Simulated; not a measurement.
Input of the run:

```
crystal:
  lattice:
    - [-0.006601, 0.003696, 3.586189]
    - [3.728936, -3.112017, 1.78298]
    - [3.750446, 3.129873, -1.796765]
  atoms:
    - { symbol: Fe, position: [0.991344, 0.999299, 0.001822] }
    - { symbol: Al, position: [0.003958, 0.494067, 0.498826] }
    - { symbol: F, position: [0.984315, 0.747022, 0.743129] }
    - { symbol: F, position: [0.997617, 0.258456, 0.250422] }
    - { symbol: F, position: [0.503943, 0.498398, 0.499352] }
    - { symbol: F, position: [0.712753, 0.791696, 0.212452] }
    - { symbol: F, position: [0.291998, 0.209108, 0.787582] }
kpoints:
  mp_grid: { grid: [6, 4, 4], shift: [0.0, 0.0, 0.0] }
magnetization:
  spin_polarized: false
scf:
  occupations: { method: fermi_dirac }
  lower_state_search: "off"
  max_iter: 200
hamiltonian:
  pseudopotentials: { kind: paw }
  xc: r2scan
  hubbard:
    projectors: atomic
    sites: [{ species: Fe, l: d, u: 4.24, j: 0.9 }]
basis:
  ecutwfc: 500
  fft_grid_basis: typed
output:
  forces: true
  stress: true
  eigenvalues: true
  populations: true
  elf: true
  write_potential: true
  volumetric_format: npy
  dos:
    e_range: [-12, 8]
    de: 0.05
    projected: { site_lists: { Al: [Al], F: [F], Fe: [Fe] } }
checkpoint:
  read: saved_state
```

What will the density of states look like?

There is a gap; over the k points computed it is 3.52 eV. By projected weight, the top eV of the valence band is Fe (75 %) and F (25 %); the bottom eV of the conduction band is Fe almost alone. The upper group of valence states starts about 1.1 eV under the valence-band top (which lies at −1.8 eV on this axis), with a gap beneath it; it holds about 6 electrons a cell. The tallest peak in the window is at −1.9 eV; by projected weight it is Fe (75 %) and F (25 %).

This magnetic state lies 413 meV an atom above the lowest one found. The atoms aren't at rest in this cell (largest force 0.8 eV/Å), so the relaxed material can differ. The cell is at −6 GPa in this functional.

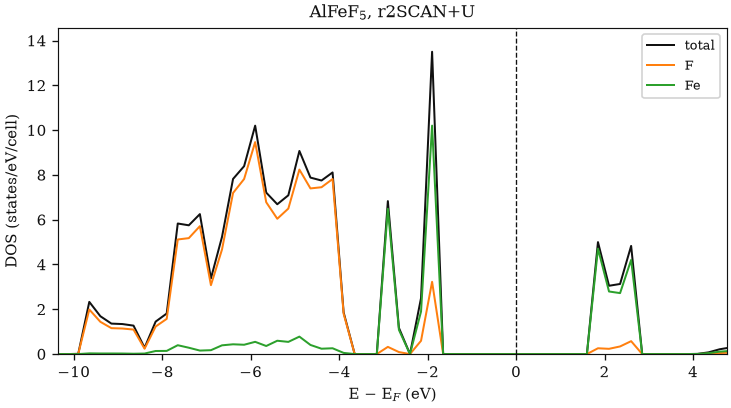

Density of states. Energies are counted from the Fermi level. The partial curves are projected on Löwdin-orthogonalised atomic shells.

The calculation behind this (7 atoms in its input) needed 21 s of wall time on one thread (processor not recorded). The program was a development build.
